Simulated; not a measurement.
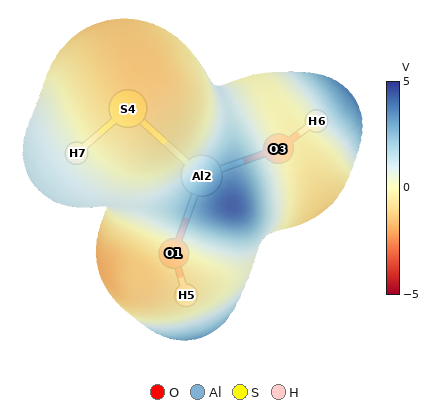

Figure 1: AlH3O2S (SMILES [OH][Al]([OH])[SH]). The molecular electrostatic potential painted on the density surface at 0.004 e/bohr³, seen at a tilt; red is negative and blue positive.

All numbers below come from RKS PBE0/6-31G.

```yaml
atoms:
  - { symbol: O, position_ang: [-0.9528, 1.1155, 0.6498] }
  - { symbol: Al, position_ang: [0.0609, -0.1001, 0.0366] }
  - { symbol: O, position_ang: [-0.3264, -1.0787, -1.2705] }
  - { symbol: S, position_ang: [2.0159, -0.3417, 1.1026] }
  - { symbol: H, position_ang: [-1.7987, 1.5453, 0.5382] }
  - { symbol: H, position_ang: [-0.2749, -1.7442, -1.9458] }
  - { symbol: H, position_ang: [1.8249, 0.6479, 2.0359] }
```

Q: Describe the electrostatic potential map.

A: The most negative region (about −1.8 V) lies over O1, the most positive (about +4.3 V) over Al2. O1 is a likely acceptor of a hydrogen bond.

The PBE0/6-31G relaxation behind this (7 atoms in its input) needed 36 s on one thread of Arm Neoverse V1, with a peak memory of 0.12 GiB. The host was shared, so the time is rough. The program was a development build.
